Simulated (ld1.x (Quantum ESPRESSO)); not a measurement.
# A PAW potential for copper, from input to tests

Do these settings give a usable potential? It is generated, then checked for transferability, scattering, ghosts and hardness.

The numbers are computed with ld1.x (Quantum ESPRESSO) 7.5 (PBE, scalar-relativistic, spin-unpolarised reference atom).

## (1) The design

The settings as typed:

| Property | Result |
| --- | --- |
| element | copper (Cu, Z = 29) |
| type | PAW |
| frozen core | [Ne] |
| valence charge | 19 |
| reference configuration | 3s2 3p6 3d10 4s1 4p0 |
| partial waves | 3s (bound): rcut 0.95, rcutus 1.10 bohr; 4s (bound): rcut 0.95, rcutus 1.10 bohr; 3p (bound): rcut 1.05, rcutus 1.40 bohr; 4p (bound, empty): rcut 1.05, rcutus 1.40 bohr; 3d (bound): rcut 1.05, rcutus 1.35 bohr; 3d channel at 0.55 Ry: rcut 1.05, rcutus 1.35 bohr |
| local potential | all-electron potential smoothed inside 1.20 bohr (lloc = -1) |
| core correction | not asked for |
| augmentation charge | BESSEL, radius 0.80 bohr |

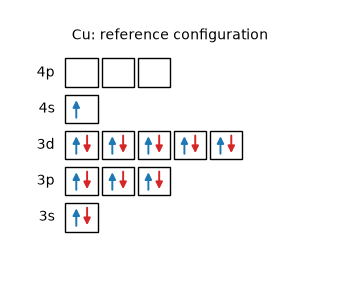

The outer shells as boxes. The arrows follow Hund's rule for the drawing; the calculation itself is spin-unpolarised.

The nodes and maxima of the atom's own shells, from an earlier all-electron run, set the scale for the radii.

All-electron outer shells of the reference configuration (PBE, scalar-relativistic, ld1.x):

```csv
shell,level (eV),outermost node (bohr),outermost maximum (bohr)
2s,-1062.47,0.07,0.20
2p,-916.98,–,0.16
3s,-114.70,0.29,0.61
3p,-72.14,0.26,0.62
3d,-5.04,–,0.60
4s,-4.61,0.89,2.27
4p,-0.70,0.97,3.65
```

## (2) The generation run

Contents of Cu.in:

```
 &input
   title='Cu', zed=29., rel=1, dft='PBE', iswitch=3,
   config='[Ar] 3d10 4s1 4p0',
   nld=3, rlderiv=1.55, eminld=-10.0, emaxld=5.0, deld=0.04
 /
 &inputp
   pseudotype=3, lpaw=.true., tm=.true., lloc=-1, rcloc=1.20,
   nlcc=.false.,
   which_augfun='BESSEL', rmatch_augfun=0.80,
   file_pseudopw='Cu.UPF', file_wfcaegen='ae.wfc', file_wfcncgen='nc.wfc', file_beta='beta', file_chi='chi', file_wfcusgen='us.wfc'
 /
6
3S  1  0   2.00   0.00  0.95  1.10  0.0
4S  2  0   1.00   0.00  0.95  1.10  0.0
3P  2  1   6.00   0.00  1.05  1.40  0.0
4P  3  1   0.00   0.00  1.05  1.40  0.0
3D  3  2  10.00   0.00  1.05  1.35  0.0
3D  3  2   0.00   0.55  1.05  1.35  0.0
 &test
   configts(1)='3s2 3p6 3d10 4s1 4p0'
 /
```

Launch:

```
$ ld1.x < Cu.in > Cu.out
```

Output in Cu.out (without the banner and most projector matrices):

```text
     Program LD1 v.7.5
     --------------------------- All-electron run ----------------------------

     Cu
     scalar relativistic calculation

     atomic number is 29.00
     dft =PBE   lsd =0 sic =0 latt =0  beta=0.20 tr2=1.0E-14
     Exchange-correlation= PBE
                           (   1   4   3   4   0   0   0)
     mesh =1199 r(mesh) = 100.25372 a.u. xmin = -7.00 dx = 0.01250
     1 Ry =  13.60569312 eV, c = 137.03599908

     n l     nl                  e(Ry)          e(Ha)          e(eV)
     1 0     1S 1( 2.00)      -650.5489      -325.2745     -8851.1694
     2 0     2S 1( 2.00)       -78.0904       -39.0452     -1062.4738
     2 1     2P 1( 6.00)       -67.3965       -33.6983      -916.9763
     3 0     3S 1( 2.00)        -8.4305        -4.2153      -114.7030
     3 1     3P 1( 6.00)        -5.3024        -2.6512       -72.1430
     3 2     3D 1(10.00)        -0.3703        -0.1851        -5.0378
     4 0     4S 1( 1.00)        -0.3388        -0.1694        -4.6093
     4 1     4P 1( 0.00)        -0.0512        -0.0256        -0.6967

     final scf error:  5.3E-15 reached in  32 iterations

     Etot =   -3309.701531 Ry,   -1654.850765 Ha,  -45030.783357 eV

     Ekin =    3358.932341 Ry,    1679.466170 Ha,   45700.602648 eV
     Encl =   -7969.314771 Ry,   -3984.657386 Ha, -108428.051175 eV
     Eh   =    1435.751702 Ry,     717.875851 Ha,   19534.397054 eV
     Exc  =    -135.070802 Ry,     -67.535401 Ha,   -1837.731883 eV

     normalization and overlap integrals

     s(1S/1S) =  1.000000  <r> =   0.0521  <r2> =    0.0037  r(max) =   0.0341
     s(2S/2S) =  1.000000  <r> =   0.2352  <r2> =    0.0653  r(max) =   0.1960
     s(2P/2P) =  1.000000  <r> =   0.2064  <r2> =    0.0523  r(max) =   0.1585
     s(3S/3S) =  1.000000  <r> =   0.7119  <r2> =    0.5863  r(max) =   0.6112
     s(3P/3P) =  1.000000  <r> =   0.7494  <r2> =    0.6650  r(max) =   0.6189
     s(3D/3D) =  1.000000  <r> =   1.0474  <r2> =    1.5756  r(max) =   0.6036
     s(4S/4S) =  1.000000  <r> =   2.9362  <r2> =   10.2155  r(max) =   2.2710
     s(4P/4P) =  1.000000  <r> =   5.1791  <r2> =   33.4210  r(max) =   3.6517

     ------------------------ End of All-electron run ------------------------

     --------------------- Generating PAW atomic setup --------------------

      Generating local potential from pseudized AE potential:
      Matching radius rcloc =   1.2000

      Local pseudo, rcloc= 1.200 Estimated cut-off energy=    17.39 Ry

      Computing core charge for PAW:

       r > 0.33 : true rho core
       r < 0.33 : rho core = a sin(br)/r    a=  75.36  b=   7.97

      Integrated core pseudo-charge :   4.27
      Wfc-us  3S rcutus= 1.114  Estimated cut-off energy=    42.97 Ry
      Wfc-us  4S rcutus= 1.114  Estimated cut-off energy=    86.01 Ry
      Wfc-us  3P rcutus= 1.395  Estimated cut-off energy=    44.02 Ry
      Wfc-us  4P rcutus= 1.395  Estimated cut-off energy=    83.26 Ry
      Wfc-us  3D rcutus= 1.360  Estimated cut-off energy=    62.54 Ry
      Wfc-us  3D rcutus= 1.360  Estimated cut-off energy=    74.35 Ry

     Required augmentation: BESSEL   radius:    0.800000
     Suggested rho cutoff for augmentation: 153.33 Ry

     Estimated PAW energy = -486.615124 Ryd

     The PAW screened D coefficients
     4.31403     1.76036     0.00000     0.00000     0.00000     0.00000
     1.76036     0.44258     0.00000     0.00000     0.00000     0.00000
     0.00000     0.00000    -4.07070    -0.02735     0.00000     0.00000
     0.00000     0.00000    -0.02735    -0.21667     0.00000     0.00000
     0.00000     0.00000     0.00000     0.00000    -1.66990    -0.91202
     0.00000     0.00000     0.00000     0.00000    -0.91202    -0.48591

     The PAW descreened D coefficients (US)
     0.18400    -0.52181     0.00000     0.00000     0.00000     0.00000
    -0.52181    -0.43784     0.00000     0.00000     0.00000     0.00000
     0.00000     0.00000     8.67448    -1.38741     0.00000     0.00000
     0.00000     0.00000    -1.38741    -1.16711     0.00000     0.00000
     0.00000     0.00000     0.00000     0.00000     9.01823     5.78172
     0.00000     0.00000     0.00000     0.00000     5.78172     3.71259

     ------------------- End of pseudopotential generation -------------------

     [... the all-electron block is printed once more ...]


     Computing logarithmic derivative in   1.55111
     Computing logarithmic derivative in   1.55111
     Computing the partial wave expansion
     R is outside the sphere for l=    0 j= 0.00
     R is outside the sphere for l=    0 j= 0.00
     R is outside the sphere for l=    1 j= 0.00
     R is outside the sphere for l=    1 j= 0.00
     R is outside the sphere for l=    2 j= 0.00
     R is outside the sphere for l=    2 j= 0.00

     ---------------------- Testing the pseudopotential ----------------------

     Cu
     scalar relativistic calculation

     atomic number is 29.00   valence charge is 19.00
     dft = SLA  PW   PBX  PBC   lsd =0 sic =0 latt =0  beta=0.20 tr2=1.0E-14
     mesh =1199 r(mesh) = 100.25372 xmin = -7.00 dx = 0.01250

     n l     nl             e AE (Ry)        e PS (Ry)    De AE-PS (Ry)
     1 0     3S   1( 2.00)       -8.43051       -8.43058        0.00006
     2 1     3P   1( 6.00)       -5.30241       -5.30246        0.00004
     3 2     3D   1(10.00)       -0.37027       -0.37032        0.00005
     2 0     4S   1( 1.00)       -0.33878       -0.33880        0.00003
     3 1     4P   1( 0.00)       -0.05121       -0.05125        0.00004

     eps = 1.3E-16  iter =  9

     Etot =   -3309.701531 Ry,   -1654.850765 Ha,  -45030.783357 eV
     Etotps =  -486.614926 Ry,    -243.307463 Ha,   -6620.733353 eV

     Ekin =     438.301869 Ry,     219.150935 Ha,    5963.400727 eV
     Encl =   -1143.124064 Ry,    -571.562032 Ha,  -15552.995220 eV
     Ehrt =     353.278090 Ry,     176.639045 Ha,    4806.593285 eV
     Ecxc =    -135.070821 Ry,     -67.535411 Ha,   -1837.732145 eV

     ---------------------- End of pseudopotential test ----------------------
```

Run time: 2.1 s. Hardware: 1 thread of Neoverse-V1, shared host. (Generation and the later configuration tests together.)

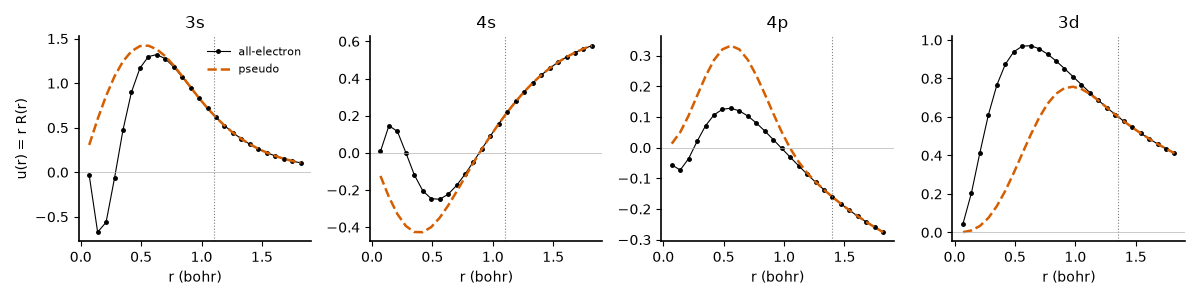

Bound waves of the atom and their pseudo partners (3s, 4s, 4p, 3d), with the matching radii dotted. The curves join 26 sampled radii, too few to resolve the innermost nodes.

## (3) Configuration tests

Contents of Cu.test.in:

```
 &input
   title='Cu', zed=29., rel=1, dft='PBE', iswitch=2,
   config='[Ar] 3d10 4s1 4p0'
 /
 &test
   file_pseudo='Cu.UPF', nconf=8,
   configts(1)='3s2 3p6 3d10 4s1 4p0',
   configts(2)='3s2 3p6 3d10 4s0 4p0',
   configts(3)='3s2 3p6 3d9 4s0 4p0',
   configts(4)='3s2 3p6 3d8 4s0 4p0',
   configts(5)='3s2 3p6 3d9 4s1 4p0',
   configts(6)='3s2 3p6 3d9 4s1 4p1',
   configts(7)='3s2 3p6 3d9 4s2 4p0',
   configts(8)='3s2 3p5 3d10 4s1 4p0'
 /
```

Launch:

```
$ ld1.x < Cu.test.in > Cu.test.out
```

Cu.test.out, the pseudopotential blocks:

```text
     ---------------------- Testing the pseudopotential ----------------------

     Cu
     scalar relativistic calculation

     atomic number is 29.00   valence charge is 19.00
     dft =SLA  PW   PBX  PBC   lsd =0 sic =0 latt =0  beta=0.20 tr2=1.0E-14
     mesh =1199 r(mesh) = 100.25372 xmin = -7.00 dx = 0.01250

     n l     nl             e AE (Ry)        e PS (Ry)    De AE-PS (Ry)
     1 0     3S   1( 2.00)       -8.43051       -8.43058        0.00006
     2 1     3P   1( 6.00)       -5.30241       -5.30246        0.00004
     3 2     3D   1(10.00)       -0.37027       -0.37032        0.00005
     2 0     4S   1( 1.00)       -0.33878       -0.33880        0.00003
     3 1     4P   1( 0.00)       -0.05121       -0.05125        0.00004

     eps = 3.2E-15  iter =  9

     Etot =   -3309.701531 Ry,   -1654.850765 Ha,  -45030.783357 eV
     Etotps =  -486.614925 Ry,    -243.307463 Ha,   -6620.733344 eV

     Ekin =     438.301870 Ry,     219.150935 Ha,    5963.400742 eV
     Encl =   -1143.124064 Ry,    -571.562032 Ha,  -15552.995223 eV
     Ehrt =     353.278090 Ry,     176.639045 Ha,    4806.593282 eV
     Ecxc =    -135.070821 Ry,     -67.535411 Ha,   -1837.732145 eV

     ---------------------- End of pseudopotential test ----------------------

     ---------------------- Testing the pseudopotential ----------------------

     Cu
     scalar relativistic calculation

     atomic number is 29.00   valence charge is 19.00
     dft =SLA  PW   PBX  PBC   lsd =0 sic =0 latt =0  beta=0.20 tr2=1.0E-14
     mesh =1199 r(mesh) = 100.25372 xmin = -7.00 dx = 0.01250

     n l     nl             e AE (Ry)        e PS (Ry)    De AE-PS (Ry)
     1 0     3S   1( 2.00)       -9.06400       -9.06390       -0.00009
     2 1     3P   1( 6.00)       -5.93825       -5.93828        0.00003
     3 2     3D   1(10.00)       -1.00387       -1.00388        0.00001
     2 0     4S   1( 0.00)       -0.87409       -0.87413        0.00004
     3 1     4P   1( 0.00)       -0.48142       -0.48141       -0.00001

     eps = 6.0E-15  iter = 17

     Etot =   -3309.102669 Ry,   -1654.551334 Ha,  -45022.635421 eV
     Etotps =  -486.015972 Ry,    -243.007986 Ha,   -6612.584174 eV
     dEtot_ae =       0.598862 Ry
     dEtot_ps =       0.598953 Ry,   Delta E=      -0.000091 Ry

     Ekin =     437.741585 Ry,     218.870793 Ha,    5955.777675 eV
     Encl =   -1130.505053 Ry,    -565.252526 Ha,  -15381.304824 eV
     Ehrt =     341.512915 Ry,     170.756457 Ha,    4646.519916 eV
     Ecxc =    -134.765419 Ry,     -67.382710 Ha,   -1833.576941 eV

     ---------------------- End of pseudopotential test ----------------------

     ---------------------- Testing the pseudopotential ----------------------

     Cu
     scalar relativistic calculation

     atomic number is 29.00   valence charge is 19.00
     dft =SLA  PW   PBX  PBC   lsd =0 sic =0 latt =0  beta=0.20 tr2=1.0E-14
     mesh =1199 r(mesh) = 100.25372 xmin = -7.00 dx = 0.01250

     n l     nl             e AE (Ry)        e PS (Ry)    De AE-PS (Ry)
     1 0     3S   1( 2.00)      -10.31083      -10.31081       -0.00002
     2 1     3P   1( 6.00)       -7.17487       -7.17474       -0.00013
     3 2     3D   1( 9.00)       -2.17762       -2.17753       -0.00009
     2 0     4S   1( 0.00)       -1.64243       -1.64241       -0.00002
     3 1     4P   1( 0.00)       -1.12816       -1.12946        0.00130

     eps = 2.0E-16  iter =  9

     Etot =   -3307.534761 Ry,   -1653.767381 Ha,  -45001.302955 eV
     Etotps =  -484.448021 Ry,    -242.224010 Ha,   -6591.251105 eV
     dEtot_ae =       2.166770 Ry
     dEtot_ps =       2.166905 Ry,   Delta E=      -0.000135 Ry

     Ekin =     436.199784 Ry,     218.099892 Ha,    5934.800407 eV
     Encl =   -1107.049686 Ry,    -553.524843 Ha,  -15062.178304 eV
     Ehrt =     320.149896 Ry,     160.074948 Ha,    4355.861236 eV
     Ecxc =    -133.748015 Ry,     -66.874007 Ha,   -1819.734444 eV

     ---------------------- End of pseudopotential test ----------------------

     ---------------------- Testing the pseudopotential ----------------------

     Cu
     scalar relativistic calculation

     atomic number is 29.00   valence charge is 19.00
     dft =SLA  PW   PBX  PBC   lsd =0 sic =0 latt =0  beta=0.20 tr2=1.0E-14
     mesh =1199 r(mesh) = 100.25372 xmin = -7.00 dx = 0.01250

     n l     nl             e AE (Ry)        e PS (Ry)    De AE-PS (Ry)
     1 0     3S   1( 2.00)      -11.81043      -11.81139        0.00096
     2 1     3P   1( 6.00)       -8.65850       -8.65871        0.00022
     3 2     3D   1( 8.00)       -3.59499       -3.59524        0.00025
     2 0     4S   1( 0.00)       -2.53770       -2.53742       -0.00028
     3 1     4P   1( 0.00)       -1.91536       -1.92786        0.01250  !

     eps = 3.5E-16  iter = 15

     Etot =   -3304.666857 Ry,   -1652.333428 Ha,  -44962.283127 eV
     Etotps =  -481.579895 Ry,    -240.789948 Ha,   -6552.228272 eV
     dEtot_ae =       5.034674 Ry
     dEtot_ps =       5.035030 Ry,   Delta E=      -0.000356 Ry

     Ekin =     433.069942 Ry,     216.534971 Ha,    5892.216725 eV
     Encl =   -1078.038477 Ry,    -539.019239 Ha,  -14667.460696 eV
     Ehrt =     295.793701 Ry,     147.896850 Ha,    4024.478321 eV
     Ecxc =    -132.405061 Ry,     -66.202530 Ha,   -1801.462622 eV

     ---------------------- End of pseudopotential test ----------------------

     ---------------------- Testing the pseudopotential ----------------------

     Cu
     scalar relativistic calculation

     atomic number is 29.00   valence charge is 19.00
     dft =SLA  PW   PBX  PBC   lsd =0 sic =0 latt =0  beta=0.20 tr2=1.0E-14
     mesh =1199 r(mesh) = 100.25372 xmin = -7.00 dx = 0.01250

     n l     nl             e AE (Ry)        e PS (Ry)    De AE-PS (Ry)
     1 0     3S   1( 2.00)       -9.50984       -9.51001        0.00017
     2 1     3P   1( 6.00)       -6.37323       -6.37315       -0.00007
     3 2     3D   1( 9.00)       -1.38593       -1.38593       -0.00000
     2 0     4S   1( 1.00)       -0.99920       -0.99916       -0.00004
     3 1     4P   1( 0.00)       -0.56486       -0.56544        0.00058

     eps = 4.8E-17  iter = 11

     Etot =   -3308.850568 Ry,   -1654.425284 Ha,  -45019.205425 eV
     Etotps =  -485.763925 Ry,    -242.881962 Ha,   -6609.154891 eV
     dEtot_ae =       0.850962 Ry
     dEtot_ps =       0.851001 Ry,   Delta E=      -0.000038 Ry

     Ekin =     437.503824 Ry,     218.751912 Ha,    5952.542774 eV
     Encl =   -1123.209821 Ry,    -561.604910 Ha,  -15282.048132 eV
     Ehrt =     334.126070 Ry,     167.063035 Ha,    4546.016770 eV
     Ecxc =    -134.183998 Ry,     -67.091999 Ha,   -1825.666303 eV

     ---------------------- End of pseudopotential test ----------------------

     ---------------------- Testing the pseudopotential ----------------------

     Cu
     scalar relativistic calculation

     atomic number is 29.00   valence charge is 19.00
     dft =SLA  PW   PBX  PBC   lsd =0 sic =0 latt =0  beta=0.20 tr2=1.0E-14
     mesh =1199 r(mesh) = 100.25372 xmin = -7.00 dx = 0.01250

     n l     nl             e AE (Ry)        e PS (Ry)    De AE-PS (Ry)
     1 0     3S   1( 2.00)       -8.97493       -8.97405       -0.00089
     2 1     3P   1( 6.00)       -5.83772       -5.83608       -0.00164
     3 2     3D   1( 9.00)       -0.85163       -0.85023       -0.00140
     2 0     4S   1( 1.00)       -0.52491       -0.52440       -0.00051
     3 1     4P   1( 1.00)       -0.15499       -0.15514        0.00015

     eps = 4.6E-15  iter = 19

     Etot =   -3309.200967 Ry,   -1654.600483 Ha,  -45023.972836 eV
     Etotps =  -486.114747 Ry,    -243.057374 Ha,   -6613.928076 eV
     dEtot_ae =       0.500564 Ry
     dEtot_ps =       0.500178 Ry,   Delta E=       0.000386 Ry

     Ekin =     437.748366 Ry,     218.874183 Ha,    5955.869938 eV
     Encl =   -1133.395944 Ry,    -566.697972 Ha,  -15420.637403 eV
     Ehrt =     343.996469 Ry,     171.998235 Ha,    4680.310399 eV
     Ecxc =    -134.463639 Ry,     -67.231820 Ha,   -1829.471010 eV

     ---------------------- End of pseudopotential test ----------------------

     ---------------------- Testing the pseudopotential ----------------------

     Cu
     scalar relativistic calculation

     atomic number is 29.00   valence charge is 19.00
     dft =SLA  PW   PBX  PBC   lsd =0 sic =0 latt =0  beta=0.20 tr2=1.0E-14
     mesh =1199 r(mesh) = 100.25372 xmin = -7.00 dx = 0.01250

     n l     nl             e AE (Ry)        e PS (Ry)    De AE-PS (Ry)
     1 0     3S   1( 2.00)       -8.81962       -8.81992        0.00030
     2 1     3P   1( 6.00)       -5.68196       -5.68191       -0.00004
     3 2     3D   1( 9.00)       -0.69958       -0.69963        0.00004
     2 0     4S   1( 2.00)       -0.42717       -0.42714       -0.00003
     3 1     4P   1( 0.00)       -0.08609       -0.08629        0.00021

     eps = 1.5E-15  iter = 20

     Etot =   -3309.556741 Ry,   -1654.778371 Ha,  -45028.813395 eV
     Etotps =  -486.470137 Ry,    -243.235069 Ha,   -6618.763400 eV
     dEtot_ae =       0.144790 Ry
     dEtot_ps =       0.144788 Ry,   Delta E=       0.000001 Ry

     Ekin =     438.172671 Ry,     219.086335 Ha,    5961.642896 eV
     Encl =   -1136.858970 Ry,    -568.429485 Ha,  -15467.754275 eV
     Ehrt =     346.806512 Ry,     173.403256 Ha,    4718.542969 eV
     Ecxc =    -134.590349 Ry,     -67.295175 Ha,   -1831.194991 eV

     ---------------------- End of pseudopotential test ----------------------

     ---------------------- Testing the pseudopotential ----------------------

     Cu
     scalar relativistic calculation

     atomic number is 29.00   valence charge is 19.00
     dft =SLA  PW   PBX  PBC   lsd =0 sic =0 latt =0  beta=0.20 tr2=1.0E-14
     mesh =1199 r(mesh) = 100.25372 xmin = -7.00 dx = 0.01250

     n l     nl             e AE (Ry)        e PS (Ry)    De AE-PS (Ry)
     1 0     3S   1( 2.00)       -9.58993       -9.59079        0.00086
     2 1     3P   1( 5.00)       -6.45223       -6.45299        0.00076
     3 2     3D   1(10.00)       -1.44585       -1.44580       -0.00005
     2 0     4S   1( 1.00)       -1.00631       -1.00629       -0.00002
     3 1     4P   1( 0.00)       -0.56762       -0.56848        0.00086

     eps = 1.6E-15  iter = 11

     Etot =   -3303.855838 Ry,   -1651.927919 Ha,  -44951.248655 eV
     Etotps =  -480.766606 Ry,    -240.383303 Ha,   -6541.162909 eV
     dEtot_ae =       5.845693 Ry
     dEtot_ps =       5.848319 Ry,   Delta E=      -0.002626 Ry

     Ekin =     430.658472 Ry,     215.329236 Ha,    5859.407015 eV
     Encl =   -1110.510521 Ry,    -555.255260 Ha,  -15109.265358 eV
     Ehrt =     332.880071 Ry,     166.440035 Ha,    4529.064087 eV
     Ecxc =    -133.794628 Ry,     -66.897314 Ha,   -1820.368653 eV

     ---------------------- End of pseudopotential test ----------------------
```

The tests as a table, with energies relative to 3s2 3p6 3d10 4s1 4p0.

| valence configuration | charge | ΔE all-electron (eV) | error AE − PS (meV) |
| --- | --- | --- | --- |
| 3s2 3p6 3d10 4s0 4p0 | +1 | 8.148 | -1.2 |
| 3s2 3p6 3d9 4s0 4p0 | +2 | 29.480 | -1.8 |
| 3s2 3p6 3d8 4s0 4p0 | +3 | 68.500 | -4.8 |
| 3s2 3p6 3d9 4s1 4p0 | +1 | 11.578 | -0.5 |
| 3s2 3p6 3d9 4s1 4p1 | 0 | 6.811 | +5.3 |
| 3s2 3p6 3d9 4s2 4p0 | 0 | 1.970 | 0.0 |
| 3s2 3p5 3d10 4s1 4p0 | +1 | 79.535 | -36 |

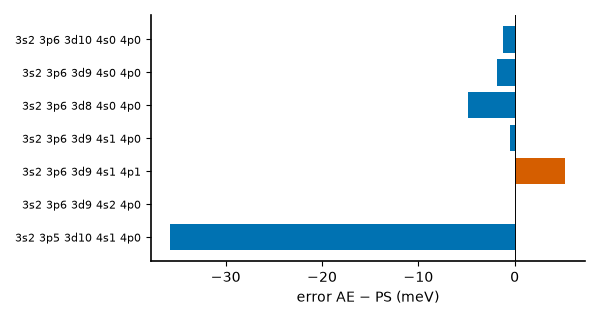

Error of the potential in each test configuration.

## (4) Logarithmic derivatives

Taken from the files of the generation run. The phase is arctan(r·u′/u) with u = r·R, unwrapped, with energies in Ry. A pole is an energy at which the radial function vanishes at the test radius. The pseudo phase is shifted by a multiple of π to meet the all-electron one at the reference energy. Levels narrower than the energy grid can be missing from the poles. Left out: s, where the overlap operator is not positive , so their phases aren't trusted. The last column is the largest difference on the grid between −1 and +1 Ry.

```tsv
channel	radius (bohr)	reference (Ry)	poles AE	poles PS	window around the reference with phases within 0.05 rad (Ry)	largest difference near zero (rad)
p	1.55	-0.05	-4.90	-4.91	below 2.2	0.002
d	1.55	-0.37	0.51	0.51	the whole range	0.001
```

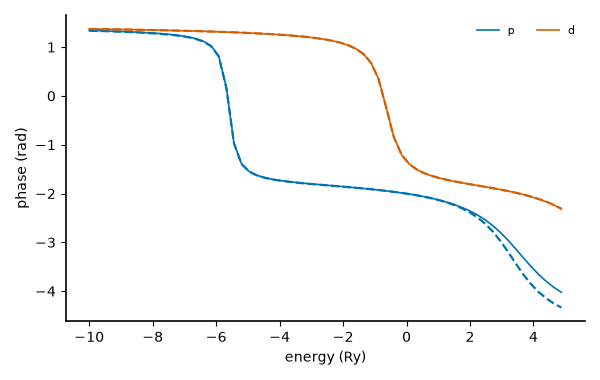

Phases by channel: all-electron solid, pseudo dashed.

## (5) Plane-wave convergence, by spherical Bessel functions

A separate test, outside the generator: the pseudo-atom's Hamiltonian at the reference potential is diagonalised in spherical Bessel functions j_l(qr) that vanish at 20 bohr, with q² up to the cutoff.

No cutoffs are read. The overlap operator is not positive in s (lowest eigenvalue -0.054), so the test is not defined there. The ghost test is not conclusive.

## (6) Summary of results

| quantity | value |
| --- | --- |
| cutoffs | not determined |
| bound ghosts | not determined |
| largest test error (AE − PS) | -36 meV, for 3s2 3p5 3d10 4s1 4p0 |
| largest phase difference near zero energy, channels read | 0.002 rad |
| lowest eigenvalue of the overlap (Bessel basis) | -0.054 (s) |

What this shows: The overlap operator is not positive definite in s, so a plane-wave run would break down once the basis is large enough. By total energies transferability is fair: the largest error is 36 meV on 79.5 eV, for 3s2 3p5 3d10 4s1 4p0. That test lies far up in energy; among those under 40 eV, nearer to bonding, the largest error is 5.3 meV. No cutoffs are read. Ghosts could not be judged. Near zero energy the phases of the channels with partial waves that could be evaluated agree within 0.002 rad. These are tests on the free atom; a crystal test is still owed.
